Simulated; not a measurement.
Single-point calculation of HfO$_{2}$

The run: single-point calculation of HfO$_{2}$ (slab, 6 atoms in the cell). Method and program: DFT, LDA, dispersion d3bj, plane waves, PAW, PAW set soft_1, Ueff = 2 eV on Hf d, no spin polarisation.

Figures and captions count atoms from 1; the log counts them from 0 in places.

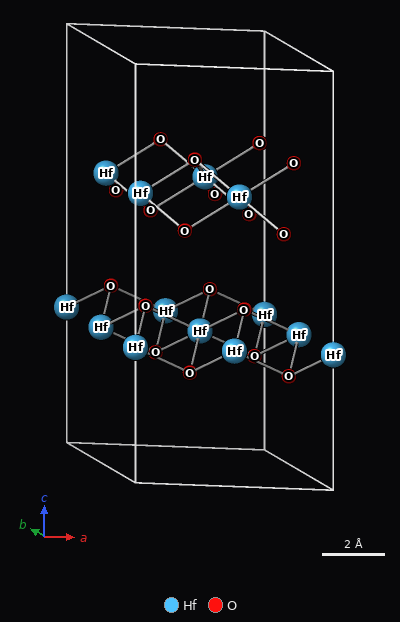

**Figure 1.** The input geometry (ball-and-stick view of the 2 × 2 repeat of the cell, with the vacuum cut short, seen slightly off an axis). An atom can appear more than once, as a periodic image. Near neighbours in the periodic cell (some may lie outside the picture): Hf has 6 O at 2.11 Å; O has 3 Hf at 2.11 Å.

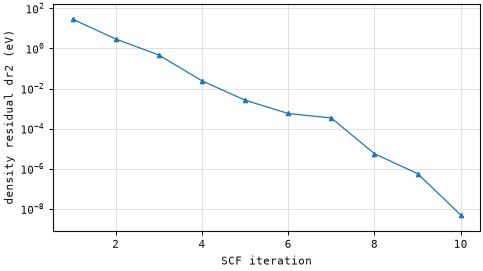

**Figure 2.** Convergence of the self-consistent field: density residual dr2 against the SCF iteration. The residual falls at every step.

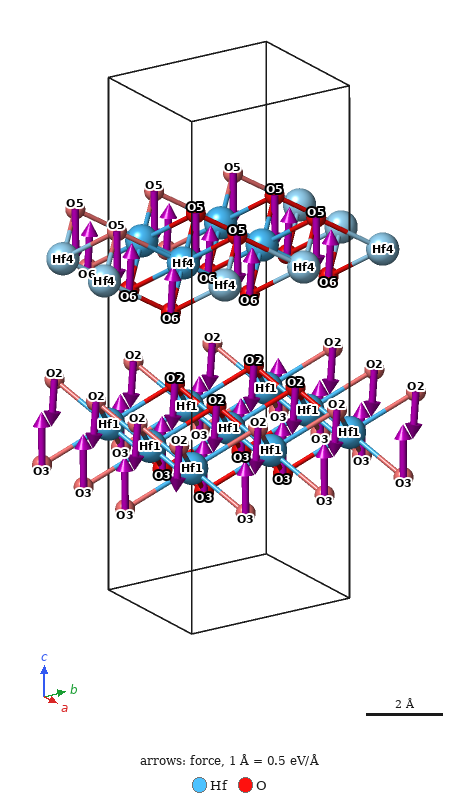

**Figure 3.** Forces on the atoms as pink arrows (ball-and-stick view of the 2 × 2 repeat of the cell, with the vacuum cut short, seen slightly off an axis; neighbours outside the cell are drawn fainter; atoms are numbered from 1 in the order of the input); the smallest are left out. The largest act on O3, O5 (0.72 eV/Å); O2, O6 (0.63 eV/Å). The geometry is not a stationary point of this energy.

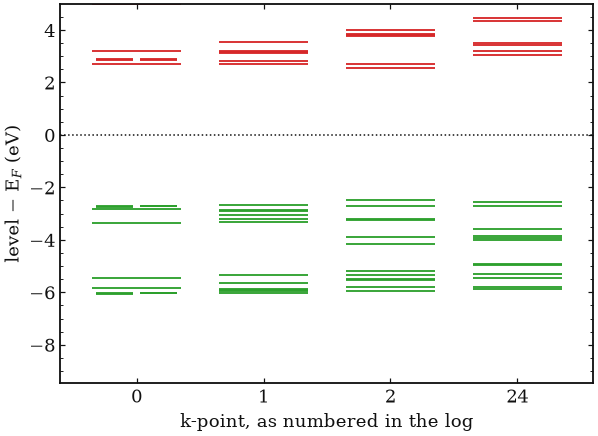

**Figure 4.** Kohn–Sham levels near the Fermi level (dotted) at the few k-points that the log prints; levels within 0.02 eV of each other stand side by side. Among these points the highest filled and lowest empty levels are 5.01 eV apart; the gap on the full mesh, 4.78 eV, has an edge at a point that isn't printed.

The input and output of the run follow.

### The input
```yaml
crystal:
  lattice:
    - [3.2429183338, 0.0, 0.0]
    - [-1.6214591669, 2.8084496594, 0.0]
    - [0.0, 0.0, 21.3941624832]
  atoms:
    - { symbol: Hf, position: [0.0, 0.0, 0.255829543] }
    - { symbol: O, position: [0.3333333334, 0.6666666667, 0.3012038303] }
    - { symbol: O, position: [0.6666666667, 0.3333333333, 0.21033775] }
    - { symbol: Hf, position: [1.1666666666, 1.3333333333, 0.4843563197] }
    - { symbol: O, position: [0.8333333334, 0.6666666667, 0.5298571764] }
    - { symbol: O, position: [0.5, 1.0, 0.4390030954] }
basis:
  precision: f64
kpoints:
  mp_grid: { grid: [9, 9, 1] }
hamiltonian:
  xc: lda
  pseudopotentials: { kind: paw, paw: { folder: soft_1 } }
  dispersion: d3bj
  hubbard: { sites: [{ species: Hf, l: d, u_eff: 2.0 }], double_counting: fll }
scf:
  occupations: { method: gaussian, width: 0.05 }
  eigensolver: { kind: davidson }
output:
  forces: true
  eigenvalues: true
efield:
  axis: 3
  dipole_correction: true
  ramp_width: 0.04
```

Run as:
```bash
dft run input.yaml --threads 1 --pin off --max-ram 3072MiB --backend cpu --events-out ev --progress --plain --runs-dir out
```

### The program's output
```
Warning: [file] the record states the generating functional pbe (its physics header spells it `PBE`), which answers neither for hamiltonian.xc's functional nor for the lda family's — results may be inconsistent (PPs are generated against a specific XC)
Warning: [file] the record states the generating functional pbe (its physics header spells it `PBE`), which answers neither for hamiltonian.xc's functional nor for the lda family's — results may be inconsistent (PPs are generated against a specific XC)
Warning: the engine holds no damping parameters fitted to this dispersion correction and functional, so the run takes those fitted to pbe (hamiltonian.dispersion, under Limitations)
Hf: projections on atomic orbitals take those of the free atom [Kr 4d10] 4f14 5s2 5p6 5d2 6s2, of charge +0.00 (hamiltonian.pseudopotentials.projection_atoms); the dataset's partial waves leave at most 4.9e-5 of an orbital's norm unspanned inside its sphere
O: projections on atomic orbitals take those of the free atom [He] 2s2 2p4, of charge +0.00 (hamiltonian.pseudopotentials.projection_atoms); the dataset's partial waves leave at most 1.9e-8 of an orbital's norm unspanned inside its sphere
Engine: dft, aarch64-unknown-linux-gnu
Pseudopotentials: kind: paw
Pseudopotential: Hf, paw, valence charge 26, recommended cutoff 420 eV (normal), [file]
Pseudopotential: O, paw, valence charge 6, recommended cutoff 420 eV (normal), [file]
Functional definition: SPW92
  exchange = slater_x
  correlation = pw_c
davidson cushion auto → off  (block headroom 8 ≥ Hubbard manifold empty extent 8; pin scf.eigensolver.cushion to override)
Crystal: 6 atoms, lattice volume = 194.849 Å³
Basis set: ecut = 420 eV, 3875 PW (Γ)
Bands: 46, of which v1, the nominal top of the filled ones, is band 38 counted from 1 (37 counted from 0)
Symmetry: 2 space group operations
Space group: Cm (ITA 8), of the structure as read, at distance tolerance 5.8e-5 Å
k-points: 25 of 81 (time reversal used)
Non-local potential: Hf, projectors of the file, l = 0: 3, l = 1: 2, l = 2: 2, l = 3: 3
Non-local potential: O, projectors of the file, l = 0: 2, l = 1: 2, l = 2: 1
PAW form: soft (Blöchl's): semilocal exchange-correlation on the pseudo side does not see the compensation charge
PAW frozen core: Hf, regenerated for the run's functional, and the local potential with it (the file was generated under x = pbe(κ = 0.804, μ = 0.2195149727645171), c = pbe(β = 0.06672455060314922))
PAW frozen core: O, regenerated for the run's functional, and the local potential with it (the file was generated under x = pbe(κ = 0.804, μ = 0.2195149727645171), c = pbe(β = 0.06672455060314922))
PAW one-centre angular grid: Hf, 590 points (default); XC on 64 Gauss nodes
PAW one-centre angular grid: O, 110 points (default); XC on 64 Gauss nodes
Initial density: superposition of atomic densities (neutral atoms: chi_scale 0, normalization atom)
Initial wavefunctions: pseudopotential atomic-orbital guess
Functional: x = slater, c = lda
iter 1 solved again at ethr=3.83e-2 eV; its pass at ethr=1.00e-1 eV (dr2=2.91e1 eV) is discarded
SCF iter   1: F=—  HF=-33191.059762 eV  |F-HF|=—  |Δ(HF+E_count)|=         —  Δρ=1.18e-1  dr2=2.89e1  ethr=3.83e-2  p=0.000 e·Å  D=1.35e-6 V/Å  ΔV_dip=-0.00 eV  dr2_dipole=1.51e-6  V_vac-E_F(+/−)=8.45/8.45 eV  ⟨swp⟩=2.2  Hψ=5299  notcnv=0
efield: sawtooth ramp at fractional position 0.8501 (placed from the atoms, in the widest stretch of the axis that holds none; the zero of the levels goes with the place), width 0.0400; the density the first Hamiltonian is built on has a dipole p = 0.000 e·Å; the dipole correction subtracts the counter field D = 1.35e-6 V/Å, which shifts the + side's vacuum level by -0.00 eV against the − side's; the planar-averaged density in the ramp window peaks in size at 2.8e-6 e/Å³
preconditioner: auto → Resta (q_TF=auto, 2.332 Å⁻¹)  ε∞=2.5  [insulator: Δε(μ)=7.740 eV  Ē_g=18.314 eV  σ=0.050 eV  W_gap=1.00  n_scr=44 (ndim 8)  ℏωp=22.6 eV  f_vac=0.557  D(μ)=0.00/eV (n_scr^D=0)  ε∞_Penn≈2.5  vacuum switching on, ρ_ref=2.4e-2 e/Å³]
SCF iter   2: F=—  HF=-33183.762087 eV  |F-HF|=—  |Δ(HF+E_count)|=    7.30e0  Δρ=5.65e-2  dr2=2.96e0  ethr=3.80e-2  p=-0.001 e·Å  D=-6.08e-4 V/Å  ΔV_dip=0.01 eV  dr2_dipole=6.85e-7  V_vac-E_F(+/−)=6.24/6.23 eV  ⟨swp⟩=4.7  Hψ=3183  notcnv=0  defer=1
SCF iter   3: F=—  HF=-33183.062480 eV  |F-HF|=—  |Δ(HF+E_count)|=   7.00e-1  Δρ=1.85e-2  dr2=4.70e-1  ethr=3.90e-3  p=-0.001 e·Å  D=-8.03e-4 V/Å  ΔV_dip=0.02 eV  dr2_dipole=5.60e-7  V_vac-E_F(+/−)=6.31/6.29 eV  ⟨swp⟩=4.4  Hψ=2959  notcnv=0  defer=1
iter 4 solved again at ethr=2.35e-5 eV; its pass at ethr=6.19e-4 eV (dr2=1.79e-2 eV) is discarded
SCF iter   4: F=—  HF=-33182.963570 eV  |F-HF|=—  |Δ(HF+E_count)|=   9.89e-2  Δρ=4.00e-3  dr2=2.42e-2  ethr=2.35e-5  p=-0.002 e·Å  D=-1.40e-3 V/Å  ΔV_dip=0.03 eV  dr2_dipole=2.91e-7  V_vac-E_F(+/−)=5.80/5.77 eV  ⟨swp⟩=5.0  Hψ=6264  notcnv=0  defer=18
eigensolver tolerance schedule calibrated: the retry pair's looser diagonalisation under-reported the residual by θ = 0.26 (0.18/decade); ethr = c·dr2/N_el runs at the constant in force after the calibration composes with the one it found (an armed cap, an earlier calibration), c = 2.9e-2
SCF iter   5: F=—  HF=-33182.942032 eV  |F-HF|=—  |Δ(HF+E_count)|=   2.15e-2  Δρ=1.35e-3  dr2=2.63e-3  ethr=9.40e-6  p=-0.001 e·Å  D=-1.30e-3 V/Å  ΔV_dip=0.03 eV  dr2_dipole=2.12e-8  V_vac-E_F(+/−)=5.69/5.66 eV  ⟨swp⟩=4.9  Hψ=3902  notcnv=0  defer=14
SCF iter   6: F=—  HF=-33182.941246 eV  |F-HF|=—  |Δ(HF+E_count)|=   7.86e-4  Δρ=5.18e-4  dr2=5.70e-4  ethr=1.02e-6  p=-0.001 e·Å  D=-1.34e-3 V/Å  ΔV_dip=0.03 eV  dr2_dipole=4.42e-8  V_vac-E_F(+/−)=5.70/5.67 eV  ⟨swp⟩=4.4  Hψ=3381  notcnv=0  defer=5
SCF iter   7: F=—  HF=-33182.941289 eV  |F-HF|=—  |Δ(HF+E_count)|=   4.34e-5  Δρ=3.90e-4  dr2=3.39e-4  ethr=2.21e-7  p=-0.001 e·Å  D=-1.27e-3 V/Å  ΔV_dip=0.03 eV  dr2_dipole=5.96e-8  V_vac-E_F(+/−)=5.67/5.64 eV  ⟨swp⟩=5.0  Hψ=2868  notcnv=0  defer=3
SCF iter   8: F=—  HF=-33182.941225 eV  |F-HF|=—  |Δ(HF+E_count)|=   6.44e-5  Δρ=6.60e-5  dr2=5.61e-6  ethr=1.31e-7  p=-0.001 e·Å  D=-1.31e-3 V/Å  ΔV_dip=0.03 eV  dr2_dipole=1.37e-10  V_vac-E_F(+/−)=5.66/5.64 eV  ⟨swp⟩=4.7  Hψ=3118  notcnv=0  defer=2
SCF iter   9: F=—  HF=-33182.941228 eV  |F-HF|=—  |Δ(HF+E_count)|=   2.87e-6  Δρ=1.51e-5  dr2=5.69e-7  ethr=2.18e-9  p=-0.001 e·Å  D=-1.31e-3 V/Å  ΔV_dip=0.03 eV  dr2_dipole=2.77e-11  V_vac-E_F(+/−)=5.66/5.64 eV  ⟨swp⟩=4.2  Hψ=3399  notcnv=0
SCF iter  10: F=-33182.941228 eV  HF=-33182.941228 eV  |F-HF|=1.63e-9  |Δ(HF+E_count)|=   1.16e-7  Δρ=1.75e-6  dr2=4.98e-9  ethr=2.21e-10  p=-0.001 e·Å  D=-1.31e-3 V/Å  ΔV_dip=0.03 eV  dr2_dipole=1.28e-11  V_vac-E_F(+/−)=5.66/5.63 eV  ⟨swp⟩=4.4  Hψ=2950  notcnv=0
SCF 1 converged in 10 iterations: F = -33182.941228 eV  dr2 = 4.98e-9
  Residual-converged pass: ⟨swp⟩=4.2  Hψ=2706  notcnv=0  max |occ|·‖R‖ = 6.5e-6 eV (tolerance 6.7e-6 eV)  dr2=4.96e-9  dr2_onsite=5.38e-9  max |Δocc| = 0.0e0
  greatest PAW one-centre occupation: 0.999 electrons in one spin orbital (limit 2), on the Hf atom at site 3 (counted from 0), in its partial waves of l = 3
SCF converged after 10 iterations
Free energy (F): -33182.941228 eV
Harris-Foulkes:  -33182.941228 eV  (|F-HF|=1.63e-9)
Internal energy: -33182.941228 eV  (E = F + TS)
E sigma→0 (E₀):  -33182.941228 eV
Fermi energy:    1.634986 eV
Dipole field:    D = -0.001310 V/Å  (p = -0.001410 e·Å, saw-weighted, corrected)
Work function:   Φ+ = 5.6627 eV   Φ− = 5.6346 eV
Levels:          The Fermi level and band energies are counted from a zero that moves with the ramp; work functions are not
--- Per-component energies (eV) ---
  E_band       = -1114.552130
  E_kinetic    = 1476.853062
  E_local      = -89198.803247  (includes V_loc(G=0)·N_el)
  E_nonlocal   = 373.940428
  E_hartree    = 43710.054362
  E_xc         = -807.178368
  E_vxc        = -867.927789  (∫ρ·V_xc dr)
  E_hubbard    = 3.306159  (on-site DFT+U / exact-exchange correction)
  E_vhub       = 2.325775  (the Hubbard potential's part of the band-sum identity)
  E_paw        = -15521.715828  (= ΣΔE_a)
  E_vpaw       = -321.049846  (= ΣTr[D̂ρ^β])
  E_aug_tail   = 0.003140  (compensation charges beyond the density's cutoff)
  E_efield     = 0.000001  (sawtooth field / dipole correction)
  E_vefield    = -0.000003  (∫n·V_field dr)
  E_ewald      = 26776.121885
  E_disp       = -0.824683  (pairwise vdW)
  E_core_change = 5.301862  (= ΣΔE_core)
  E_smearing   = -0.000000  (= −TS)
  E_closure    = -0.000000  (closes the sum)
  Σ components = -33182.941228   (vs F -33182.941228, Δ=0.00e0)
--- Forces (eV/Å), atoms counted from 1 ---
  atom   1  Hf     0.00000000     0.00098395     0.03743276
  atom   2  O      0.00000000    -0.04425238    -0.63280023
  atom   3  O      0.00000000    -0.00786675     0.71876257
  atom   4  Hf     0.00000000     0.00806401    -0.03580192
  atom   5  O      0.00000000     0.00660085    -0.71989646
  atom   6  O      0.00000000     0.03647485     0.63356001
  max |Σ_I F_I| component: 1.26e-3 eV/Å
--- Band table (eV; the first three rows and the last of 25) ---
  k-point 0: bands = ["-61.2751", "-61.2487", "-30.1325", "-30.1060", "-29.6884", "-29.6877", "-29.6625", "-29.6615", "-17.7147", "-17.6560", "-15.9414", "-15.8811", "-11.1783", "-11.1730", "-11.1730", "-11.1521", "-11.1468", "-11.1467", "-11.1397", "-11.1395", "-11.1134", "-11.1132", "-11.0526", "-11.0263", "-10.9812", "-10.9533", "-4.4121", "-4.4113", "-4.3866", "-4.3854", "-4.1878", "-3.8194", "-1.7409", "-1.1989", "-1.0959", "-1.0891", "-1.0637", "-1.0601", "4.3265", "4.4897", "4.4899", "4.5170", "4.5184", "4.8235", "6.6235", "6.6762"]
  k-point 1: bands = ["-61.2728", "-61.2465", "-30.1118", "-30.0853", "-29.7862", "-29.7609", "-29.7061", "-29.6792", "-17.5249", "-17.4677", "-16.0224", "-15.9685", "-11.1756", "-11.1677", "-11.1668", "-11.1493", "-11.1446", "-11.1415", "-11.1406", "-11.1405", "-11.1185", "-11.1140", "-11.0612", "-11.0349", "-10.9988", "-10.9715", "-4.4041", "-4.3323", "-4.2641", "-4.2374", "-4.0167", "-3.6979", "-1.6801", "-1.5794", "-1.4138", "-1.2641", "-1.2269", "-1.0308", "4.3404", "4.4454", "4.7664", "4.7949", "4.8339", "5.1726", "6.7198", "6.7788"]
  k-point 2: bands = ["-61.2641", "-61.2378", "-30.0700", "-30.0442", "-30.0183", "-29.9925", "-29.7508", "-29.7239", "-17.0705", "-17.0185", "-16.2089", "-16.1632", "-11.1700", "-11.1581", "-11.1542", "-11.1445", "-11.1436", "-11.1429", "-11.1320", "-11.1280", "-11.1183", "-11.1165", "-11.0809", "-11.0546", "-11.0370", "-11.0105", "-4.3235", "-4.1664", "-3.9030", "-3.8718", "-3.7060", "-3.5670", "-2.5090", "-2.2570", "-1.6042", "-1.5599", "-1.0702", "-0.8326", "4.1777", "4.3236", "5.4020", "5.4303", "5.4846", "5.6356", "6.8239", "7.0681"]
  k-point 24: bands = ["-61.2451", "-61.2188", "-30.2931", "-30.2664", "-29.9922", "-29.9656", "-29.9214", "-29.8963", "-16.4650", "-16.4188", "-16.3546", "-16.3147", "-11.1709", "-11.1679", "-11.1519", "-11.1444", "-11.1416", "-11.1259", "-11.1246", "-11.1218", "-11.0984", "-11.0957", "-11.0890", "-11.0785", "-11.0627", "-11.0524", "-4.2353", "-4.1815", "-3.8340", "-3.6580", "-3.3427", "-3.3041", "-2.3636", "-2.2816", "-2.2249", "-1.9532", "-1.0684", "-0.9258", "4.6895", "4.8341", "5.0627", "5.1311", "5.9966", "6.0897", "7.9524", "8.2748"]
Occupation matrices written to [file]
```

### Results in brief

```json
{"quantity": "outcome", "value": "converged"}
{"quantity": "electrons treated", "value": "76"}
{"quantity": "free energy", "value": "−33182.9412 eV"}
{"quantity": "Fermi energy", "value": "1.635 eV"}
{"quantity": "gap on the k-point mesh", "value": "4.78 eV"}
{"quantity": "largest force (length of the vector)", "value": "0.720 eV/Å"}
{"quantity": "hardware", "value": "1 thread of Arm Neoverse V2, 24 GiB of memory available, shared host"}
{"quantity": "wall time", "value": "38 s"}
{"quantity": "peak memory", "value": "0.5 GiB"}
```

### Remarks

Settings chosen away from the usual ones: scf.eigensolver.kind set to davidson; basis.precision set to f64; hamiltonian.hubbard set to {"sites": [{"species": "Hf", "l": "d", "u_eff": 2.0}], "double_counting": "fll"}; hamiltonian.xc set to lda (from pbe); basis.ecutwfc removed. Notes on the run: the PAW datasets were made with another functional; the dispersion correction has no parameters fitted for this combination and takes those fitted for PBE. Spin–orbit coupling is left out, which matters for Hf.
